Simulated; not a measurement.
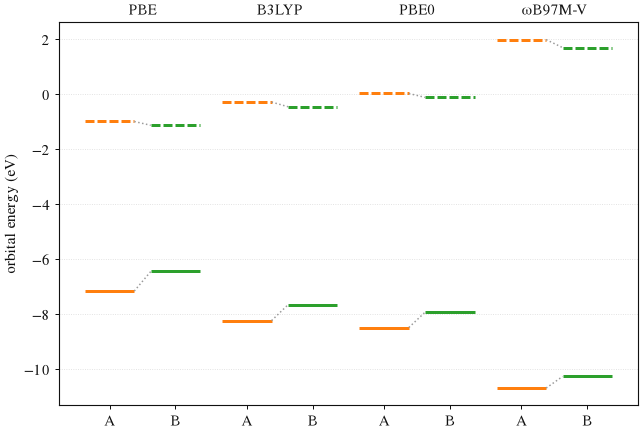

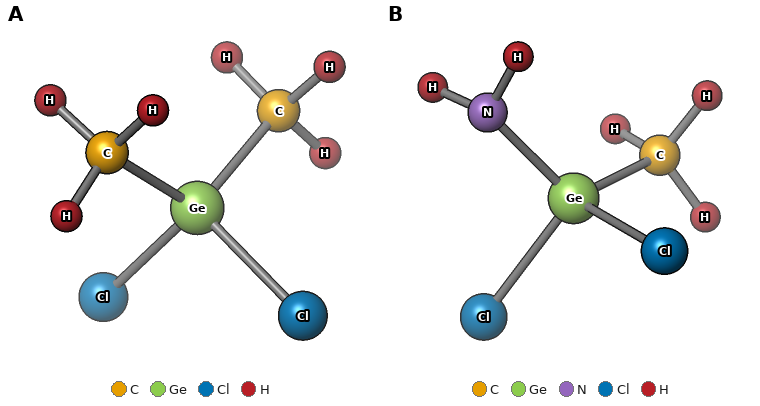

One change: A, C₂H₆Cl₂Ge (SMILES [CH3][Ge]([CH3])([Cl])[Cl]), becomes B, CH₅Cl₂GeN (SMILES [CH3][Ge]([NH2])([Cl])[Cl]). CH₃ on Ge is replaced by NH₂. HOMO (solid) and LUMO (dashed) computed in def2-TZVPP at PBE0-D4/def2-TZVP geometries, both minima by their frequencies, gas phase. Empty levels above zero depend strongly on the basis.

What does the change do to HOMO and LUMO?

PBE: the HOMO rises by 0.71 eV, the LUMO falls by 0.14 eV, and the separation goes from 6.17 to 5.32 eV. B3LYP: the HOMO rises by 0.58 eV, the LUMO falls by 0.17 eV, and the separation goes from 7.95 to 7.20 eV. PBE0: the HOMO rises by 0.57 eV, the LUMO falls by 0.14 eV, and the separation goes from 8.51 to 7.80 eV. ωB97M-V: the HOMO rises by 0.42 eV, the LUMO falls by 0.29 eV, and the separation goes from 12.68 to 11.96 eV.

Do the functionals agree on the effect?

They agree on the direction for both levels; the HOMO shift lies between 0.42 and 0.71 eV and the LUMO shift between −0.29 and −0.14 eV, while the separations themselves differ by up to 6.6 eV between functionals.
